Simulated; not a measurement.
**RbCl (CsCl type): the equilibrium volume**

Aim: the volume at which the pressure of RbCl (CsCl type) vanishes.

Method: DFT PBE, scalar-relativistic, plane waves, PAW.

**1. The system as given**

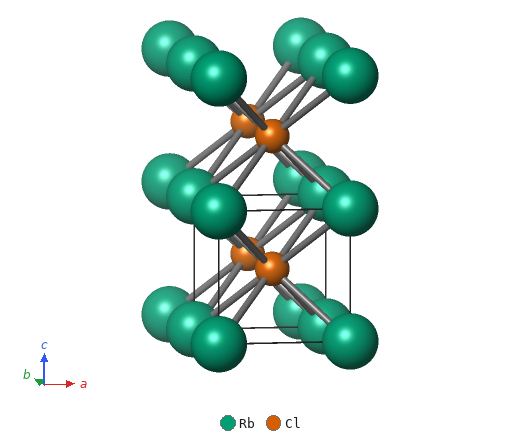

Start, viewed slightly off an axis; rubidium teal, chlorine orange. 1×2×2 cells are drawn. Atoms on the faces are drawn again on the opposite ones.

Structure file:

```
CELL_PARAMETERS angstrom
3.75443 0.00000 0.00000
0.00000 3.75443 0.00000
0.00000 0.00000 3.75443
ATOMIC_POSITIONS crystal
Rb 0.00000 0.00000 0.00000
Cl 0.50000 0.50000 0.50000
```

**2. The first run**

The input, input.yaml:

```yaml
crystal:
  lattice:
    - [3.7544326192, 0.0, 0.0]
    - [0.0, 3.7544326192, 0.0]
    - [0.0, 0.0, 3.7544326192]
  atoms:
    - { symbol: Rb, position: [0.0, 0.0, 0.0] }
    - { symbol: Cl, position: [0.5, 0.5, 0.5] }
basis:
  ecutwfc: 420
  ecutrho_ratio: 4
kpoints:
  mp_grid: { grid: [10, 10, 10] }
hamiltonian:
  xc: pbe
scf:
  occupations: { method: gaussian, width: 0.05 }
output:
  forces: true
  stress: true
  eigenvalues: true
```

Command:

```
$ dft run input.yaml --threads 8 --pin off --max-ram 15360MiB --backend cpu --events-out ev --progress --plain --runs-dir out
```

The log of the run:

```text
Warning: RAYON_NUM_THREADS=8 ignored (pool sized by the plan → 8); use --threads N
Engine: dft, x86_64-unknown-linux-gnu
Pseudopotentials: kind: paw
Pseudopotential: Rb, paw, valence charge 9, recommended cutoff 420 eV (normal), Rb.paw
Pseudopotential: Cl, paw, valence charge 7, recommended cutoff 420 eV (normal), Cl.paw
Functional definition: PBE
  parameter kappa = 0.804
  parameter beta = 0.06672455060314922
  exchange = pbe_x(kappa = kappa, mu = beta*pi^2/3)
  correlation = pbe_c(beta = beta)
Crystal: 2 atoms, lattice volume = 52.922 Å³
Basis set: ecut = 420 eV, 1021 PW (Γ), exchange–correlation on 54×54×54 points (8 copies of the dense FFT grid, shifted against one another)
Bands: 12, of which v1, the nominal top of the filled ones, is band 8 counted from 1 (7 counted from 0)
Symmetry: 48 space group operations
Space group: Pm-3m (ITA 221), of the structure as read, at distance tolerance 3.8e-5 Å
k-points: 56 of 1000
Non-local potential: Rb, projectors of the file, l = 0: 3, l = 1: 2, l = 2: 2
Non-local potential: Cl, projectors of the file, l = 0: 2, l = 1: 2, l = 2: 2
PAW form: soft (Blöchl's): semilocal exchange-correlation on the pseudo side does not see the compensation charge
PAW one-centre angular grid: Rb, 110 points (default); XC on 64 Gauss nodes
PAW one-centre angular grid: Cl, 110 points (default); XC on 64 Gauss nodes
Initial density: superposition of atomic densities (neutral atoms: chi_scale 0, normalization atom), corrected by the library's trained network
Initial wavefunctions: pseudopotential atomic-orbital guess
Functional: x = pbe(κ = 0.804, μ = 0.2195149727645171), c = pbe(β = 0.06672455060314922)
SCF iter   1: F=—  HF=-4350.496105 eV  |F-HF|=—  |Δ(HF+E_count)|=         —  Δρ=3.53e-4  dr2=7.13e-5  ethr=1.77e-3  ⟨swp⟩=8.5  Hψ=4846  notcnv=0
preconditioner: auto → none  [insulator: Δε(μ)=5.691 eV  Ē_g=14.312 eV  σ=0.050 eV  W_gap=1.00  n_scr=6 (ndim 8)  ℏωp=19.1 eV  f_vac=0.000  D(μ)=0.00/eV (n_scr^D=0)  ε∞_Penn≈2.8]
SCF iter   2: F=—  HF=-4350.496400 eV  |F-HF|=—  |Δ(HF+E_count)|=   2.95e-4  Δρ=1.26e-4  dr2=4.29e-6  ethr=4.46e-7  ⟨swp⟩=3.3  Hψ=1935  notcnv=0
SCF iter   3: F=—  HF=-4350.496400 eV  |F-HF|=—  |Δ(HF+E_count)|=   4.20e-7  Δρ=5.84e-5  dr2=9.58e-7  ethr=2.68e-8  ⟨swp⟩=2.0  Hψ=1020  notcnv=0
iter 4 did not close the SCF: its close was put off for the readings that it lacked (scf_convergence_deferred on its scf_iter line)
SCF iter   4: F=-4350.496401 eV  HF=-4350.496401 eV  |F-HF|=4.24e-8  |Δ(HF+E_count)|=   1.37e-6  Δρ=6.99e-6  dr2=1.37e-8  ethr=5.99e-9  ⟨swp⟩=2.0  Hψ=1065  notcnv=0
iter 5 did not close the SCF: its close was put off for the readings that it lacked (scf_convergence_deferred on its scf_iter line)
SCF iter   5: F=-4350.496401 eV  HF=-4350.496401 eV  |F-HF|=5.42e-10  |Δ(HF+E_count)|=   4.90e-8  Δρ=1.30e-6  dr2=3.09e-10  ethr=8.53e-11  ⟨swp⟩=2.0  Hψ=1120  notcnv=0
SCF iter   6: F=-4350.496401 eV  HF=-4350.496401 eV  |F-HF|=2.73e-12  |Δ(HF+E_count)|=  6.81e-10  Δρ=6.46e-8  dr2=9.39e-13  ethr=1.93e-12  ⟨swp⟩=1.2  Hψ=2195  notcnv=0
SCF 1 converged in 6 iterations: F = -4350.496401 eV  dr2 = 9.39e-13
SCF converged after 6 iterations
Free energy (F): -4350.496401 eV
Harris-Foulkes:  -4350.496401 eV  (|F-HF|=2.73e-12)
Internal energy: -4350.496401 eV  (E = F + TS)
E sigma→0 (E₀):  -4350.496401 eV
Fermi energy:    6.720292 eV
--- Per-component energies (eV) ---
  E_band       = -66.434672
  E_kinetic    = 357.188071
  E_local      = -652.623300  (includes V_loc(G=0)·N_el)
  E_nonlocal   = 201.883057
  E_hartree    = 161.439909
  E_xc         = -239.873351
  E_vxc        = -261.826776  (∫ρ·V_xc dr)
  E_paw        = -3277.404424  (= ΣΔE_a)
  E_vpaw       = -33.935637  (= ΣTr[D̂ρ^β])
  E_aug_tail   = 0.000090  (compensation charges beyond the density's cutoff)
  E_ewald      = -901.106453
  E_smearing   = -0.000000  (= −TS)
  E_closure    = 0.000000  (closes the sum)
  Σ components = -4350.496401   (vs F -4350.496401, Δ=0.00e0)
--- Forces (eV/Å), atoms counted from 1 ---
  atom   1  Rb    -0.00000000    -0.00000000    -0.00000000
  atom   2  Cl     0.00000000    -0.00000000     0.00000000
  max |Σ_I F_I| component: 5.26e-31 eV/Å
--- Stress (GPa, compression-positive) ---
        5.067864       0.000000       0.000000
       -0.000000       5.067864      -0.000000
        0.000000      -0.000000       5.067864
  P = ⅓ Tr σ = 5.0679 GPa (50.679 kbar)
--- Band table (eV; the first three rows and the last of 56) ---
  k-point 0: bands = ["-20.4587", "-8.7450", "-4.3129", "-4.3129", "-4.3129", "3.8107", "3.8107", "3.8107", "9.5669", "9.9653", "9.9653", "15.2829"]
  k-point 1: bands = ["-20.4525", "-8.7516", "-4.3424", "-4.3019", "-4.3019", "3.5896", "3.7919", "3.7919", "9.8542", "10.0564", "10.2513", "15.2143"]
  k-point 2: bands = ["-20.4363", "-8.7708", "-4.4125", "-4.2730", "-4.2730", "3.0821", "3.7416", "3.7416", "10.3246", "10.5795", "11.0200", "15.0884"]
  k-point 55: bands = ["-20.2828", "-8.3089", "-4.7725", "-4.7725", "-4.7725", "2.3081", "2.3081", "2.3081", "14.2060", "14.2060", "14.2060", "14.3789"]
```

Wall time 0.5 s (8 threads of Intel Xeon Platinum 8259CL at 2.50GHz (Skylake/Cascade Lake), shared host); peak memory 0.41 GiB.

Result: volume 26.461 Å³/atom, pressure 5.07 GPa, gap on the mesh 5.69 eV.

**3. Volume 27.355 Å³/atom**

Edit input.yaml of step 2 so:

```diff
@@ -2,5 +2,5 @@
   lattice:
-    - [3.7544326192, 0.0, 0.0]
-    - [0.0, 3.7544326192, 0.0]
-    - [0.0, 0.0, 3.7544326192]
+    - [3.7962473027, 0.0, 0.0]
+    - [0.0, 3.7962473027, 0.0]
+    - [0.0, 0.0, 3.7962473027]
   atoms:
```

Command:

```
$ dft run input.yaml --threads 8 --pin off --max-ram 15360MiB --backend cpu --events-out ev --progress --plain --runs-dir out
```

The log of the run:

```text
Warning: RAYON_NUM_THREADS=8 ignored (pool sized by the plan → 8); use --threads N
[... 9 set-up lines as earlier in the session ...]
Crystal: 2 atoms, lattice volume = 54.710 Å³
Basis set: ecut = 420 eV, 1045 PW (Γ), exchange–correlation on 54×54×54 points (8 copies of the dense FFT grid, shifted against one another)
Bands: 12, of which v1, the nominal top of the filled ones, is band 8 counted from 1 (7 counted from 0)
[... 2 set-up lines as earlier in the session ...]
k-points: 56 of 1000
[... 8 set-up lines as earlier in the session ...]
SCF iter   1: F=—  HF=-4350.545717 eV  |F-HF|=—  |Δ(HF+E_count)|=         —  Δρ=3.70e-4  dr2=8.75e-5  ethr=1.77e-3  ⟨swp⟩=8.6  Hψ=4842  notcnv=0
preconditioner: auto → none  [insulator: Δε(μ)=5.505 eV  Ē_g=14.225 eV  σ=0.050 eV  W_gap=1.00  n_scr=6 (ndim 8)  ℏωp=18.8 eV  f_vac=0.000  D(μ)=0.00/eV (n_scr^D=0)  ε∞_Penn≈2.7]
SCF iter   2: F=—  HF=-4350.546010 eV  |F-HF|=—  |Δ(HF+E_count)|=   2.94e-4  Δρ=1.27e-4  dr2=5.67e-6  ethr=5.47e-7  ⟨swp⟩=3.6  Hψ=1978  notcnv=0
SCF iter   3: F=—  HF=-4350.546010 eV  |F-HF|=—  |Δ(HF+E_count)|=   1.40e-7  Δρ=6.24e-5  dr2=1.12e-6  ethr=3.54e-8  ⟨swp⟩=3.0  Hψ=1117  notcnv=0
SCF iter   4: F=—  HF=-4350.546012 eV  |F-HF|=—  |Δ(HF+E_count)|=   1.68e-6  Δρ=2.72e-5  dr2=2.89e-7  ethr=7.03e-9  ⟨swp⟩=2.2  Hψ=1023  notcnv=0
iter 5 did not close the SCF: its close was put off for the readings that it lacked (scf_convergence_deferred on its scf_iter line)
SCF iter   5: F=-4350.546012 eV  HF=-4350.546012 eV  |F-HF|=1.86e-8  |Δ(HF+E_count)|=   3.75e-7  Δρ=6.78e-6  dr2=2.00e-8  ethr=1.81e-9  ⟨swp⟩=2.3  Hψ=1092  notcnv=0
SCF iter   6: F=-4350.546012 eV  HF=-4350.546012 eV  |F-HF|=1.95e-10  |Δ(HF+E_count)|=   2.43e-8  Δρ=1.72e-6  dr2=1.12e-9  ethr=1.25e-10  ⟨swp⟩=2.8  Hψ=2762  notcnv=0
SCF 1 converged in 6 iterations: F = -4350.546012 eV  dr2 = 1.12e-9
SCF converged after 6 iterations
Free energy (F): -4350.546012 eV
Harris-Foulkes:  -4350.546012 eV  (|F-HF|=1.95e-10)
Internal energy: -4350.546012 eV  (E = F + TS)
E sigma→0 (E₀):  -4350.546012 eV
Fermi energy:    6.314377 eV
--- Per-component energies (eV) ---
  E_band       = -71.536354
  E_kinetic    = 356.603861
  E_local      = -666.966564  (includes V_loc(G=0)·N_el)
  E_nonlocal   = 201.795121
  E_hartree    = 166.227084
  E_xc         = -239.642531
  E_vxc        = -261.506630  (∫ρ·V_xc dr)
  E_paw        = -3277.382074  (= ΣΔE_a)
  E_vpaw       = -33.916904  (= ΣTr[D̂ρ^β])
  E_aug_tail   = 0.000089  (compensation charges beyond the density's cutoff)
  E_ewald      = -891.180998
  E_smearing   = -0.000000  (= −TS)
  E_closure    = 0.000000  (closes the sum)
  Σ components = -4350.546012   (vs F -4350.546012, Δ=0.00e0)
--- Forces (eV/Å), atoms counted from 1 ---
  atom   1  Rb    -0.00000000    -0.00000000     0.00000000
  atom   2  Cl     0.00000000     0.00000000     0.00000000
  max |Σ_I F_I| component: 2.86e-30 eV/Å
--- Stress (GPa, compression-positive) ---
        3.858036      -0.000000       0.000000
       -0.000000       3.858036      -0.000000
        0.000000       0.000000       3.858036
  P = ⅓ Tr σ = 3.8580 GPa (38.580 kbar)
--- Band table (eV; the first three rows and the last of 56) ---
  k-point 0: bands = ["-20.8160", "-9.0006", "-4.6864", "-4.6864", "-4.6864", "3.4878", "3.4878", "3.4878", "9.0683", "9.6960", "9.6960", "14.8666"]
  k-point 1: bands = ["-20.8106", "-9.0057", "-4.7145", "-4.6766", "-4.6766", "3.2785", "3.4715", "3.4715", "9.3473", "9.7845", "9.9661", "14.7979"]
  k-point 2: bands = ["-20.7965", "-9.0205", "-4.7822", "-4.6510", "-4.6510", "2.7972", "3.4280", "3.4280", "10.0449", "10.0557", "10.6909", "14.6685"]
  k-point 55: bands = ["-20.6620", "-8.5972", "-5.1103", "-5.1103", "-5.1103", "2.0850", "2.0850", "2.0850", "13.7289", "13.7289", "13.7289", "13.8803"]
```

It took 0.48 s on 8 threads of Intel Xeon Platinum 8259CL at 2.50GHz (Skylake/Cascade Lake), shared host; peak memory 0.42 GiB.

This gives: volume 27.355 Å³/atom, pressure 3.86 GPa, gap on the mesh 5.51 eV.

**4. Next volume: 30.637 Å³/atom**

Edit input.yaml of step 3 so:

```diff
@@ -2,5 +2,5 @@
   lattice:
-    - [3.7962473027, 0.0, 0.0]
-    - [0.0, 3.7962473027, 0.0]
-    - [0.0, 0.0, 3.7962473027]
+    - [3.9423983457, 0.0, 0.0]
+    - [0.0, 3.9423983457, 0.0]
+    - [0.0, 0.0, 3.9423983457]
   atoms:
```

Command:

```
$ dft run input.yaml --threads 8 --pin off --max-ram 15360MiB --backend cpu --events-out ev --progress --plain --runs-dir out
```

The log of the run:

```text
Warning: RAYON_NUM_THREADS=8 ignored (pool sized by the plan → 8); use --threads N
[... 9 set-up lines as earlier in the session ...]
Crystal: 2 atoms, lattice volume = 61.275 Å³
Basis set: ecut = 420 eV, 1213 PW (Γ), exchange–correlation on 54×54×54 points (8 copies of the dense FFT grid, shifted against one another)
Bands: 12, of which v1, the nominal top of the filled ones, is band 8 counted from 1 (7 counted from 0)
[... 1 set-up line as earlier in the session ...]
Space group: Pm-3m (ITA 221), of the structure as read, at distance tolerance 3.9e-5 Å
k-points: 56 of 1000
[... 8 set-up lines as earlier in the session ...]
SCF iter   1: F=—  HF=-4350.635268 eV  |F-HF|=—  |Δ(HF+E_count)|=         —  Δρ=2.99e-4  dr2=5.71e-5  ethr=1.77e-3  ⟨swp⟩=8.4  Hψ=4838  notcnv=0
preconditioner: auto → none  [insulator: Δε(μ)=4.945 eV  Ē_g=13.937 eV  σ=0.050 eV  W_gap=1.00  n_scr=6 (ndim 8)  ℏωp=17.7 eV  f_vac=0.000  D(μ)=0.00/eV (n_scr^D=0)  ε∞_Penn≈2.6]
SCF iter   2: F=—  HF=-4350.635618 eV  |F-HF|=—  |Δ(HF+E_count)|=   3.50e-4  Δρ=1.23e-4  dr2=8.12e-6  ethr=3.57e-7  ⟨swp⟩=3.4  Hψ=1950  notcnv=0
SCF iter   3: F=—  HF=-4350.635640 eV  |F-HF|=—  |Δ(HF+E_count)|=   2.26e-5  Δρ=4.15e-5  dr2=7.93e-7  ethr=5.08e-8  ⟨swp⟩=2.0  Hψ=1064  notcnv=0
SCF iter   4: F=—  HF=-4350.635642 eV  |F-HF|=—  |Δ(HF+E_count)|=   1.61e-6  Δρ=1.73e-5  dr2=2.59e-7  ethr=4.95e-9  ⟨swp⟩=2.0  Hψ=1064  notcnv=0
iter 5 did not close the SCF: its close was put off for the readings that it lacked (scf_convergence_deferred on its scf_iter line)
SCF iter   5: F=-4350.635642 eV  HF=-4350.635642 eV  |F-HF|=5.78e-8  |Δ(HF+E_count)|=   2.64e-7  Δρ=6.91e-6  dr2=3.41e-8  ethr=1.62e-9  ⟨swp⟩=2.1  Hψ=856  notcnv=0
SCF iter   6: F=-4350.635642 eV  HF=-4350.635642 eV  |F-HF|=5.25e-9  |Δ(HF+E_count)|=   6.74e-8  Δρ=1.75e-6  dr2=1.74e-9  ethr=2.13e-10  ⟨swp⟩=2.9  Hψ=2782  notcnv=0
SCF 1 converged in 6 iterations: F = -4350.635642 eV  dr2 = 1.74e-9
SCF converged after 6 iterations
Free energy (F): -4350.635642 eV
Harris-Foulkes:  -4350.635642 eV  (|F-HF|=5.25e-9)
Internal energy: -4350.635642 eV  (E = F + TS)
E sigma→0 (E₀):  -4350.635642 eV
Fermi energy:    5.056133 eV
--- Per-component energies (eV) ---
  E_band       = -87.791748
  E_kinetic    = 354.926755
  E_local      = -715.532704  (includes V_loc(G=0)·N_el)
  E_nonlocal   = 201.547763
  E_hartree    = 182.843747
  E_xc         = -238.961107
  E_vxc        = -260.560150  (∫ρ·V_xc dr)
  E_paw        = -3277.316699  (= ΣΔE_a)
  E_vpaw       = -33.861658  (= ΣTr[D̂ρ^β])
  E_aug_tail   = 0.000089  (compensation charges beyond the density's cutoff)
  E_ewald      = -858.143486
  E_smearing   = -0.000000  (= −TS)
  E_closure    = -0.000000  (closes the sum)
  Σ components = -4350.635642   (vs F -4350.635642, Δ=0.00e0)
--- Forces (eV/Å), atoms counted from 1 ---
  atom   1  Rb    -0.00000000     0.00000000    -0.00000000
  atom   2  Cl     0.00000000    -0.00000000     0.00000000
  max |Σ_I F_I| component: 4.34e-30 eV/Å
--- Stress (GPa, compression-positive) ---
        0.827120      -0.000000       0.000000
       -0.000000       0.827120       0.000000
        0.000000       0.000000       0.827120
  P = ⅓ Tr σ = 0.8271 GPa (8.271 kbar)
--- Band table (eV; the first three rows and the last of 56) ---
  k-point 0: bands = ["-21.9783", "-9.8009", "-5.8938", "-5.8938", "-5.8938", "2.4890", "2.4890", "2.4890", "7.5302", "8.8248", "8.8248", "13.5202"]
  k-point 1: bands = ["-21.9749", "-9.8025", "-5.9171", "-5.8874", "-5.8874", "2.3162", "2.4794", "2.4794", "7.7792", "8.9048", "9.0484", "13.4511"]
  k-point 2: bands = ["-21.9662", "-9.8073", "-5.9749", "-5.8705", "-5.8705", "1.9162", "2.4537", "2.4537", "8.4217", "9.1395", "9.6437", "13.3117"]
  k-point 55: bands = ["-21.8813", "-9.4971", "-6.2117", "-6.2117", "-6.2117", "1.3795", "1.3795", "1.3795", "12.2169", "12.2169", "12.2170", "12.3055"]
```

It took 0.52 s on 8 threads of Intel Xeon Platinum 8259CL at 2.50GHz (Skylake/Cascade Lake), shared host; peak memory 0.43 GiB.

In short: volume 30.637 Å³/atom, pressure 0.83 GPa, gap on the mesh 4.95 eV.

**5. Stepping to 32.032 Å³/atom**

Edit input.yaml of step 4 so:

```diff
@@ -2,5 +2,5 @@
   lattice:
-    - [3.9423983457, 0.0, 0.0]
-    - [0.0, 3.9423983457, 0.0]
-    - [0.0, 0.0, 3.9423983457]
+    - [4.0013387512, 0.0, 0.0]
+    - [0.0, 4.0013387512, 0.0]
+    - [0.0, 0.0, 4.0013387512]
   atoms:
```

Command:

```
$ dft run input.yaml --threads 8 --pin off --max-ram 15360MiB --backend cpu --events-out ev --progress --plain --runs-dir out
```

The log of the run:

```text
Warning: RAYON_NUM_THREADS=8 ignored (pool sized by the plan → 8); use --threads N
[... 9 set-up lines as earlier in the session ...]
Crystal: 2 atoms, lattice volume = 64.064 Å³
Basis set: ecut = 420 eV, 1237 PW (Γ), exchange–correlation on 54×54×54 points (8 copies of the dense FFT grid, shifted against one another)
Bands: 12, of which v1, the nominal top of the filled ones, is band 8 counted from 1 (7 counted from 0)
[... 1 set-up line as earlier in the session ...]
Space group: Pm-3m (ITA 221), of the structure as read, at distance tolerance 4.0e-5 Å
k-points: 56 of 1000
[... 8 set-up lines as earlier in the session ...]
SCF iter   1: F=—  HF=-4350.642102 eV  |F-HF|=—  |Δ(HF+E_count)|=         —  Δρ=2.75e-4  dr2=4.53e-5  ethr=1.77e-3  ⟨swp⟩=8.4  Hψ=4822  notcnv=0
preconditioner: auto → none  [insulator: Δε(μ)=4.752 eV  Ē_g=13.826 eV  σ=0.050 eV  W_gap=1.00  n_scr=6 (ndim 8)  ℏωp=17.4 eV  f_vac=0.000  D(μ)=0.00/eV (n_scr^D=0)  ε∞_Penn≈2.6]
SCF iter   2: F=—  HF=-4350.642551 eV  |F-HF|=—  |Δ(HF+E_count)|=   4.50e-4  Δρ=1.60e-4  dr2=2.11e-5  ethr=2.83e-7  ⟨swp⟩=3.4  Hψ=1957  notcnv=0
SCF iter   3: F=—  HF=-4350.642599 eV  |F-HF|=—  |Δ(HF+E_count)|=   4.79e-5  Δρ=2.00e-4  dr2=4.10e-5  ethr=1.32e-7  ⟨swp⟩=2.0  Hψ=1064  notcnv=0
SCF iter   4: F=—  HF=-4350.642585 eV  |F-HF|=—  |Δ(HF+E_count)|=   1.41e-5  Δρ=5.68e-5  dr2=2.89e-6  ethr=1.32e-7  ⟨swp⟩=2.0  Hψ=1028  notcnv=0
SCF iter   5: F=—  HF=-4350.642585 eV  |F-HF|=—  |Δ(HF+E_count)|=   3.63e-7  Δρ=1.68e-5  dr2=2.89e-7  ethr=1.80e-8  ⟨swp⟩=2.0  Hψ=830  notcnv=0
SCF iter   6: F=-4350.642585 eV  HF=-4350.642585 eV  |F-HF|=1.26e-8  |Δ(HF+E_count)|=   8.56e-8  Δρ=4.00e-6  dr2=1.62e-8  ethr=6.25e-10  ⟨swp⟩=6.2  Hψ=3395  notcnv=0
SCF 1 converged in 6 iterations: F = -4350.642585 eV  dr2 = 1.62e-8
SCF converged after 6 iterations
Free energy (F): -4350.642585 eV
Harris-Foulkes:  -4350.642585 eV  (|F-HF|=1.26e-8)
Internal energy: -4350.642585 eV  (E = F + TS)
E sigma→0 (E₀):  -4350.642585 eV
Fermi energy:    4.611238 eV
--- Per-component energies (eV) ---
  E_band       = -93.719517
  E_kinetic    = 354.386306
  E_local      = -734.447606  (includes V_loc(G=0)·N_el)
  E_nonlocal   = 201.470141
  E_hartree    = 189.480530
  E_xc         = -238.733967
  E_vxc        = -260.244304  (∫ρ·V_xc dr)
  E_paw        = -3277.295192  (= ΣΔE_a)
  E_vpaw       = -33.843265  (= ΣTr[D̂ρ^β])
  E_aug_tail   = 0.000088  (compensation charges beyond the density's cutoff)
  E_ewald      = -845.502885
  E_smearing   = -0.000000  (= −TS)
  E_closure    = -0.000000  (closes the sum)
  Σ components = -4350.642585   (vs F -4350.642585, Δ=0.00e0)
--- Forces (eV/Å), atoms counted from 1 ---
  atom   1  Rb    -0.00000000    -0.00000000    -0.00000000
  atom   2  Cl     0.00000000     0.00000000     0.00000000
  max |Σ_I F_I| component: 1.25e-29 eV/Å
--- Stress (GPa, compression-positive) ---
        0.005641      -0.000000       0.000000
       -0.000000       0.005641       0.000000
        0.000000       0.000000       0.005641
  P = ⅓ Tr σ = 0.0056 GPa (0.056 kbar)
--- Band table (eV; the first three rows and the last of 56) ---
  k-point 0: bands = ["-22.4113", "-10.0875", "-6.3411", "-6.3411", "-6.3411", "2.1366", "2.1366", "2.1366", "6.9891", "8.5013", "8.5013", "13.0206"]
  k-point 1: bands = ["-22.4086", "-10.0882", "-6.3625", "-6.3356", "-6.3356", "1.9766", "2.1289", "2.1289", "7.2266", "8.5782", "8.7086", "12.9514"]
  k-point 2: bands = ["-22.4014", "-10.0906", "-6.4161", "-6.3213", "-6.3213", "1.6051", "2.1085", "2.1085", "7.8431", "8.8033", "9.2582", "12.8087"]
  k-point 55: bands = ["-22.3308", "-9.8174", "-6.6236", "-6.6236", "-6.6236", "1.1248", "1.1248", "1.1248", "11.6682", "11.6682", "11.6682", "11.7364"]
```

Wall time 0.59 s (8 threads of Intel Xeon Platinum 8259CL at 2.50GHz (Skylake/Cascade Lake), shared host); peak memory 0.43 GiB.

This gives: volume 32.032 Å³/atom, pressure 0.01 GPa, gap on the mesh 4.76 eV.

**6. Pressure against volume so far**

```csv
step,level,mesh,relaxed,volume (Å³/atom),pressure (GPa)
2,PBE,10×10×10,nothing,26.461,5.07
3,PBE,10×10×10,nothing,27.355,3.86
4,PBE,10×10×10,nothing,30.637,0.83
5,PBE,10×10×10,nothing,32.032,0.01
```

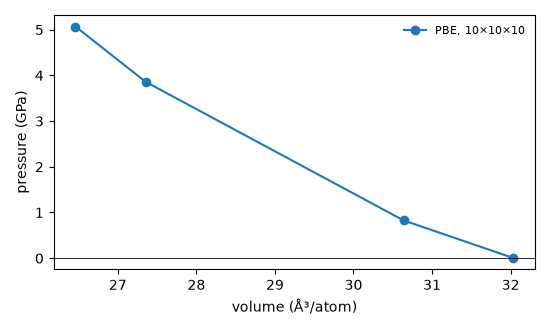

Pressure against volume, run by run.

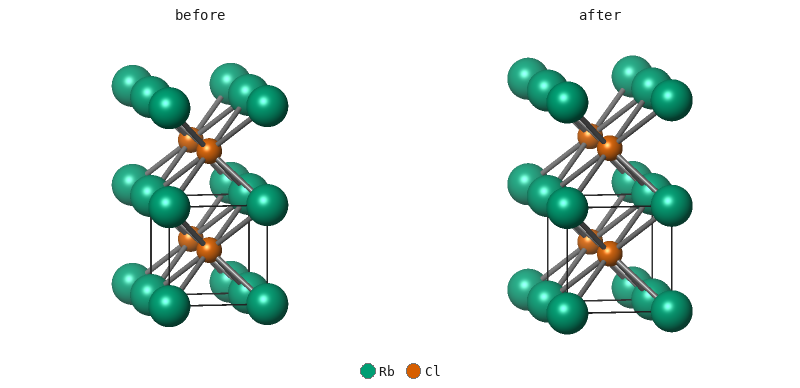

Before and after, drawn at the same scale.

How the cell compares, before and after:

| cell as typed | before | after | change |
| --- | --- | --- | --- |
| a (Å) | 3.754 | 4.001 | +6.6 % |
| b (Å) | 3.754 | 4.001 | +6.6 % |
| c (Å) | 3.754 | 4.001 | +6.6 % |
| volume (Å³/atom) | 26.461 | 32.032 | +21.1 % |
| shortest distance (Å) | 3.251 | 3.465 | +6.6 % |
| space group | Pm-3m | Pm-3m | same |

**7. Summary of results**

```
         quantity                                                                      value
           volume                                                             32.032 Å³/atom
         pressure                                                                   0.01 GPa
conventional cell  a = 4.001 Å, b = 4.001 Å, c = 4.001 Å, α = 90.00°, β = 90.00°, γ = 90.00°
  gap on the mesh                                                                    4.76 eV
```

From the first run shown, the volume went from 26.46 to 32.03 Å³/atom (+21.1 %) in 4 runs, where the pressure is zero within 0.01 GPa.

The gaps are Kohn-Sham values of a semilocal functional, not quasiparticle or optical gaps. Such gaps usually fall short of the measured ones.
